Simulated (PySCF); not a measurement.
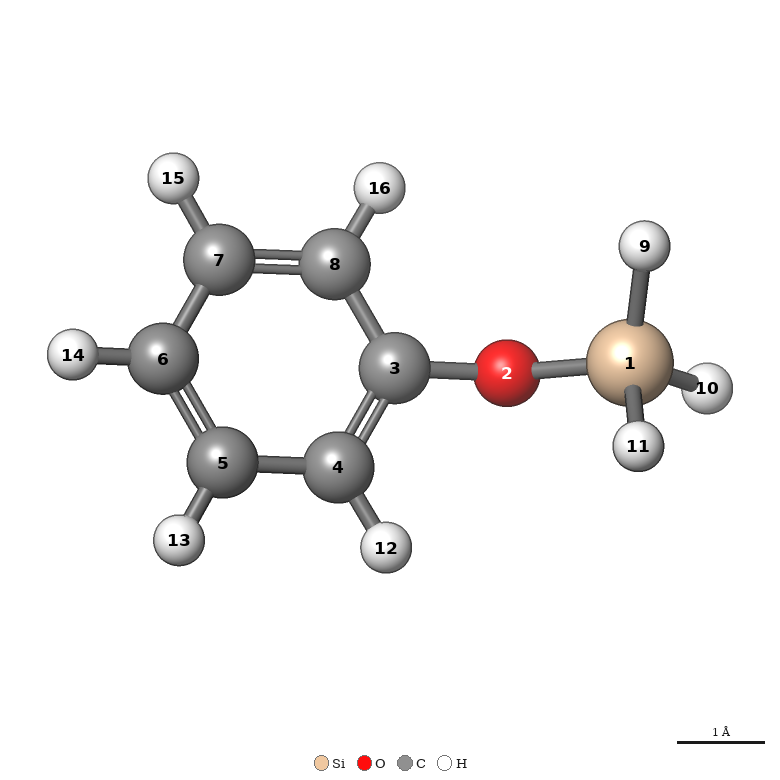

Orthographic view with a scale bar. Geometry: an image of a reaction path computed with GFN2-xTB, not a minimum.

Write Cartesian coordinates in Å in the frame of the picture: x to the right, y up, z towards the viewer, origin at the mean of the atomic positions.

```xyz
16
C6H8OSi
Si   2.95   0.00  -0.01
O    1.53  -0.12  -0.78
C    0.24  -0.06  -0.39
C   -0.42  -1.21   0.05
C   -1.75  -1.15   0.40
C   -2.44   0.05   0.33
C   -1.79   1.19  -0.10
C   -0.46   1.14  -0.47
H    3.12   1.35   0.54
H    3.84  -0.29  -1.12
H    3.05  -0.96   1.09
H    0.14  -2.13   0.10
H   -2.26  -2.05   0.73
H   -3.48   0.10   0.62
H   -2.32   2.13  -0.15
H    0.06   2.02  -0.82
```

The PBE0/pcSseg-1 NMR shielding run behind this (16 atoms in its input) needed 42 s of wall time on one thread of Arm Neoverse N1, with a peak memory of 0.86 GiB. The host was shared with other jobs.
